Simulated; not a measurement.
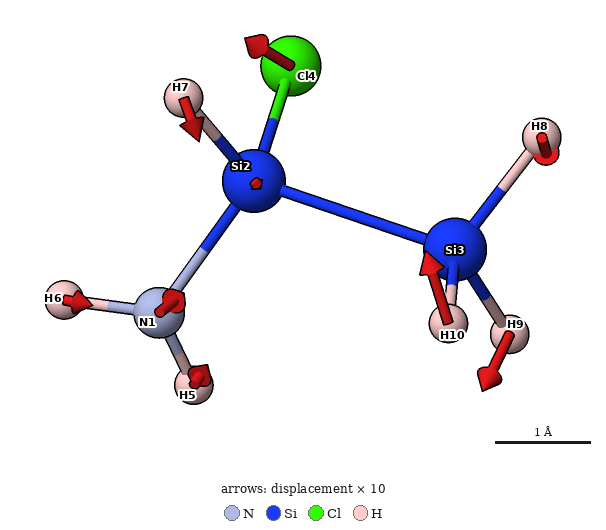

This is a relaxation of Si₂NH₆Cl. The starting structure is drawn; red arrows show the displacements, 10 times their true length. The two geometries are superimposed by the best rigid fit.

Style: ball-and-stick. Shown at a tilt.

The start comes from PBE-D4/def2-SVP.

Level of theory: RKS PBE0-D4/def2-TZVP. (force threshold 0.005 eV/Å; at most 150 steps)

What did the optimiser do to the structure, and how much energy did it gain?

Answer. The atom that moves furthest after the best rigid fit is H9 (0.089 Å). By element the largest moves are H 0.089 Å, Cl 0.079 Å, N 0.058 Å, Si 0.013 Å. Near-neighbour distances that change, for instance: Si2–Cl4 2.117 → 2.083 Å, N1–Si2 1.733 → 1.706 Å, Si3–H10 1.506 → 1.488 Å, Si3–H8 1.504 → 1.486 Å. After 9 accepted moves (10 points after the start) the energy has fallen by 1.05 kcal/mol. The largest force component goes from 0.52 to 0.0025 eV/Å. The line search rejected the trial step at point 9 of the run, counted from 0. The forces were under the threshold at step 7 (counted from 0), but the run went on from there.

Cost: the PBE0-D4/def2-TZVP relaxation behind this (10 atoms in its input) needed 60 s of wall time on 2 threads (processor not recorded). The program was a development build.
